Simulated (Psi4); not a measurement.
**Property calculation, with input and output: SiH₃S (part 1 of 2)**

- system: SiH₃S, multiplicity 2, SMILES [SiH2]S
- method: PBE0/aug-cc-pVQZ, UKS (Psi4 1.11)

The geometry comes from this level: PBE0-D4/def2-TZVP.

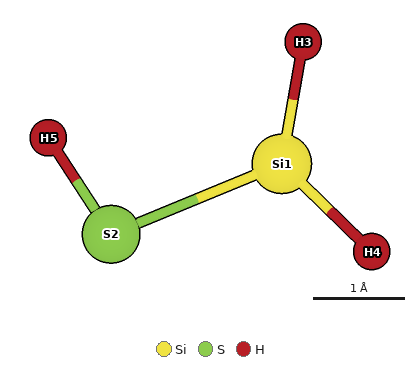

**Figure 1.** The structure (ball-and-stick view, seen at a tilt; atoms are numbered from 1 in the order of the input). Bond lengths as drawn: H–S 1.34 Å, H–Si 1.49 Å and S–Si 2.13 Å.

### Key numbers

| quantity | value |
| --- | --- |
| outcome | converged |
| total energy | −689.235224 hartree |
| basis functions | 306 |
| ⟨S²⟩ | 0.754 |
| dipole moment | 0.85 D |
| hardware | 1 thread of Intel Xeon (Sapphire Rapids), 16 GiB of memory available, shared host |
| wall time | 65 s |
| peak memory | 1.3 GiB |

### The input (calc.py)
```python
import psi4

psi4.set_memory(1600000000)
psi4.set_num_threads(1)
psi4.set_output_file('output.dat', False)

molecule = psi4.geometry("""
0 2
Si    -0.18198063    -1.31146993    -0.58449229
S      0.51608420     2.65695493    -0.55652434
H     -0.17857912    -2.37500779     2.02767613
H     -2.72177254    -1.59341707    -1.75725632
H      2.66035644     2.48366705     0.79236216
units bohr
symmetry c1
""")

options = {'basis': 'aug-cc-pVQZ', 'reference': 'uks', 'puream': True, 'scf_type': 'df', 'dft_radial_points': 99, 'dft_spherical_points': 590, 'maxiter': 150}
psi4.set_options(options)

energy_value, wavefunction = psi4.energy('pbe0', molecule=molecule, return_wfn=True)
psi4.oeprop(wavefunction, 'DIPOLE', 'QUADRUPOLE', 'MULLIKEN_CHARGES', 'LOWDIN_CHARGES')
print(f'pbe0 energy: {energy_value:.10f} Eh')
```

Command:
```bash
python calc.py
```

### What the program printed
```
Psi4 1.11 release

   => Loading Basis Set <=

    Name: AUG-CC-PVQZ
    Role: ORBITAL
    Keyword: BASIS

         ---------------------------------------------------------
                                   SCF
                              UKS Reference
                        1 Threads,   1525 MiB Core
         ---------------------------------------------------------

  ==> Geometry <==

    Molecular point group: c1
    Full point group: C1

    Geometry (in Bohr), charge = 0, multiplicity = 2:

       Center              X                  Y                   Z               Mass
    ------------   -----------------  -----------------  -----------------  -----------------
         SI          -0.359314445400    -2.054033721351    -0.059271762373    27.976926534650
         S            0.338750384600     1.914391138649    -0.031303812373    31.972071174400
         H           -0.355912935400    -3.117571581351     2.552896657627     1.007825032230
         H           -2.899106355400    -2.335980861351    -1.232035792373     1.007825032230
         H            2.483022624600     1.741103258649     1.317582687627     1.007825032230

  Running in c1 symmetry.

  Rotational constants: A =      2.97637  B =      0.22367  C =      0.21355 [cm^-1]
  Rotational constants: A =  89229.34929  B =   6705.57326  C =   6402.18574 [MHz]
  Nuclear repulsion =   80.927895481947289

  Charge       = 0
  Multiplicity = 2
  Electrons    = 33
  Nalpha       = 17
  Nbeta        = 16

  ==> Algorithm <==

  SCF Algorithm Type is DF.
  DIIS enabled.
  MOM disabled.
  Fractional occupation disabled.
  Guess Type is SAD.
  Energy threshold   = 1.00e-06
  Density threshold  = 1.00e-06
  Integral threshold = 1.00e-12

  ==> Primary Basis <==

  Basis Set: AUG-CC-PVQZ
    Blend: AUG-CC-PVQZ
    Number of shells: 86
    Number of basis functions: 306
    Number of Cartesian functions: 383
    Spherical Harmonics?: true
    Max angular momentum: 4

  ==> DFT Potential <==

   => LibXC <=

    Version 7.1.2

   => Composite Functional: PBE0 <=

    PBE0 Hyb-GGA Exchange-Correlation Functional

    Deriv               =              1
    GGA                 =           TRUE
    Meta                =          FALSE

    Exchange Hybrid     =           TRUE
    MP2 Hybrid          =          FALSE

   => Exchange Functionals <=

    0.7500   Perdew, Burke & Ernzerhof

   => Exact (HF) Exchange <=

    0.2500               HF

   => Correlation Functionals <=

    1.0000   Perdew, Burke & Ernzerhof

   => LibXC Density Thresholds  <==

    XC_HYB_GGA_XC_PBEH:  1.00E-15

   => Molecular Quadrature <=

    Radial Scheme          =       TREUTLER
    Pruning Scheme         =           NONE
    Nuclear Scheme         =       TREUTLER

    Blocking Scheme        =         OCTREE
    BS radius alpha        =              1
    Pruning alpha          =              1
    Radial Points          =             99
    Spherical Points       =            590
    Total Points           =         284069
    Total Blocks           =           2139
    Max Points             =            256
    Max Functions          =            305
    Weights Tolerance      =       1.00E-15

   => Loading Basis Set <=

    Name: (AUG-CC-PVQZ AUX)
    Role: JKFIT
    Keyword: DF_BASIS_SCF

  ==> Integral Setup <==

  DFHelper Memory: AOs need 0.438 GiB; user supplied 0.438 GiB.
  SCF_SUBTYPE=INCORE selected. In-core MEM_DF algorithm will be used.
  Using in-core AOs.

  ==> MemDFJK: Density-Fitted J/K Matrices <==

    J tasked:                   Yes
    K tasked:                   Yes
    wK tasked:                   No
    Memory [MiB]:               448
    Algorithm:                 Core
    Schwarz Cutoff:           1E-12
    Mask sparsity (%):       0.8864
    Fitting Condition:        1E-10

   => Auxiliary Basis Set <=

  Basis Set: (AUG-CC-PVQZ AUX)
    Blend: AUG-CC-PVQZ-JKFIT
    Number of shells: 146
    Number of basis functions: 596
    Number of Cartesian functions: 797
    Spherical Harmonics?: true
    Max angular momentum: 5

  Cached 25.0% of DFT collocation blocks in 0.531 [GiB].

  Minimum eigenvalue in the overlap matrix is 3.6907848918E-05.
  Reciprocal condition number of the overlap matrix is 3.7545937693E-06.
    Using symmetric orthogonalization.

  ==> Pre-Iterations <==

  SCF Guess: Superposition of Atomic Densities via on-the-fly atomic UHF (no occupation information).

   -------------------------
    Irrep   Nso     Nmo
   -------------------------
     A        306     306
   -------------------------
    Total     306     306
   -------------------------

  ==> Iterations <==

                           Total Energy        Delta E     RMS |[F,P]|

   @DF-UKS iter SAD:  -688.90048750813276   -6.88900e+02   0.00000e+00
   @DF-UKS iter   1:  -689.17054791870009   -2.70060e-01   1.21174e-03 ADIIS/DIIS
   @DF-UKS iter   2:  -689.19636702672585   -2.58191e-02   9.00250e-04 ADIIS/DIIS
   @DF-UKS iter   3:  -689.23394261959641   -3.75756e-02   1.42243e-04 ADIIS/DIIS
   @DF-UKS iter   4:  -689.23514819840887   -1.20558e-03   2.88355e-05 DIIS
   @DF-UKS iter   5:  -689.23520550809769   -5.73097e-05   1.60166e-05 DIIS
   @DF-UKS iter   6:  -689.23522253506962   -1.70270e-05   3.02986e-06 DIIS
   @DF-UKS iter   7:  -689.23522366978727   -1.13472e-06   1.79883e-06 DIIS
   @DF-UKS iter   8:  -689.23522394649797   -2.76711e-07   4.25322e-07 DIIS
  Energy and wave function converged.

  ==> Post-Iterations <==

   Electrons on quadrature grid:
      Nalpha   =   17.0000000591 ; deviation = 5.912e-08
      Nbeta    =   16.0000000800 ; deviation = 8.002e-08
      Ntotal   =   33.0000001391 ; deviation = 1.391e-07

   @Spin Contamination Metric:   3.541229877E-03
   @S^2 Expected:                7.500000000E-01
   @S^2 Observed:                7.535412299E-01
   @S   Expected:                5.000000000E-01
   @S   Observed:                5.000000000E-01

    Orbital Energies [Eh]
    ---------------------

    Alpha Occupied:

       1A    -89.064097     2A    -66.298826     3A     -8.021806
       4A     -5.958509     5A     -5.956371     6A     -5.952849
       7A     -5.361247     8A     -3.699081     9A     -3.695065
      10A     -3.693307    11A     -0.766324    12A     -0.546182
      13A     -0.436065    14A     -0.371736    15A     -0.359069
      16A     -0.308182    17A     -0.222999

    Alpha Virtual:

      18A     -0.018096    19A     -0.007948    20A      0.017339
      21A      0.020549    22A      0.024336    23A      0.026569
      24A      0.031122    25A      0.045153    26A      0.050962
      27A      0.055442    28A      0.062342    29A      0.069617
      30A      0.075600    31A      0.086429    32A      0.090929
      33A      0.099634    34A      0.118751    35A      0.129290
      36A      0.137757    37A      0.138306    38A      0.142814
      39A      0.147362    40A      0.168816    41A      0.172856
      42A      0.182459    43A      0.185488    44A      0.197567
      45A      0.204219    46A      0.215354    47A      0.234878
      48A      0.237822    49A      0.248200    50A      0.254428
      51A      0.269718    52A      0.276919    53A      0.281581
      54A      0.298815    55A      0.309483    56A      0.315823
      57A      0.321020    58A      0.327724    59A      0.345618
      60A      0.351863    61A      0.355743    62A      0.363277
      63A      0.377781    64A      0.382314    65A      0.385131
      66A      0.392713    67A      0.403119    68A      0.410287
      69A      0.426178    70A      0.440312    71A      0.468111
      72A      0.472062    73A      0.484424    74A      0.516390
      75A      0.537233    76A      0.546525    77A      0.565966
      78A      0.578472    79A      0.579569    80A      0.583491
      81A      0.608177    82A      0.622233    83A      0.632489
      84A      0.649824    85A      0.660475    86A      0.672019
      87A      0.677313    88A      0.690086    89A      0.697152
      90A      0.702109    91A      0.715168    92A      0.720400
      93A      0.741448    94A      0.748096    95A      0.753752
      96A      0.782410    97A      0.787761    98A      0.793563
      99A      0.808209   100A      0.818614   101A      0.828786
     102A      0.835228   103A      0.866608   104A      0.884010
     105A      0.893887   106A      0.900440   107A      0.926765
     108A      0.948186   109A      0.960949   110A      0.965314
     111A      0.980528   112A      1.019245   113A      1.054881
     114A      1.061785   115A      1.079349   116A      1.092332
     117A      1.098978   118A      1.108373   119A      1.116942
     120A      1.132648   121A      1.146604   122A      1.160638
     123A      1.192575   124A      1.214857   125A      1.235244
     126A      1.247031   127A      1.276982   128A      1.309085
     129A      1.310511   130A      1.334883   131A      1.347656
     132A      1.359951   133A      1.379879   134A      1.404029
     135A      1.413758   136A      1.423702   137A      1.426664
     138A      1.456190   139A      1.473229   140A      1.482900
     141A      1.507775   142A      1.530272   143A      1.535581
     144A      1.566091   145A      1.580123   146A      1.594723
     147A      1.619591   148A      1.643678   149A      1.670059
     150A      1.681124   151A      1.686641   152A      1.695432
     153A      1.704651   154A      1.718623   155A      1.748231
     156A      1.763658   157A      1.795867   158A      1.813751
     159A      1.819883   160A      1.828160   161A      1.860635
     162A      1.874051   163A      1.877931   164A      1.904635
     165A      1.918917   166A      1.941117   167A      1.952241
     168A      1.970053   169A      2.010704   170A      2.034737
     171A      2.051458   172A      2.065854   173A      2.080493
     174A      2.092248   175A      2.102824   176A      2.111203
     177A      2.147086   178A      2.156146   179A      2.177697
     180A      2.188985   181A      2.206964   182A      2.260298
     183A      2.294562   184A      2.309248   185A      2.333635
     186A      2.345184   187A      2.391299   188A      2.419346
     189A      2.420824   190A      2.475474   191A      2.496972
     192A      2.504099   193A      2.526316   194A      2.536216
     195A      2.554678   196A      2.581197   197A      2.593419
     198A      2.605331   199A      2.626406   200A      2.659774
     201A      2.700351   202A      2.708042   203A      2.746630
     204A      2.775530   205A      2.819989   206A      2.852830
     207A      2.893085   208A      2.895129   209A      2.911772
     210A      2.954898   211A      3.002777   212A      3.006293
     213A      3.075192   214A      3.122397   215A      3.143969
     216A      3.155049   217A      3.192281   218A      3.210234
     219A      3.288283   220A      3.346517   221A      3.380784
     222A      3.418549   223A      3.433891   224A      3.453529
     225A      3.498202   226A      3.514514   227A      3.566748
     228A      3.601836   229A      3.633549   230A      3.656558
     231A      3.664514   232A      3.687941   233A      3.701699
     234A      3.742776   235A      3.761670   236A      3.773437
     237A      3.798656   238A      3.812589   239A      3.834539
     240A      3.861722   241A      3.881895   242A      3.925592
     243A      3.963375   244A      4.014015   245A      4.171695
     246A      4.313812   247A      4.404434   248A      4.464347
     249A      4.551207   250A      4.652885   251A      5.808383
     252A      6.249290   253A      6.367582   254A      6.379674
     255A      6.403681   256A      6.411650   257A      6.429122
     258A      6.440294   259A      6.514941   260A      6.585408
     261A      6.618165   262A      6.636179   263A      6.667487
     264A      6.699059   265A      6.712904   266A      6.738250
     267A      6.762340   268A      6.794355   269A      6.824986
     270A      6.870628   271A      6.918036   272A      6.938944
     273A      7.155062   274A      7.256894   275A      7.361583
     276A      7.639686   277A      7.779388   278A      7.880041
     279A      8.067957   280A      8.080073   281A      8.158665
     282A      8.203115   283A      8.248538   284A      8.282161
     285A      8.305093   286A      8.335544   287A      8.349753
```
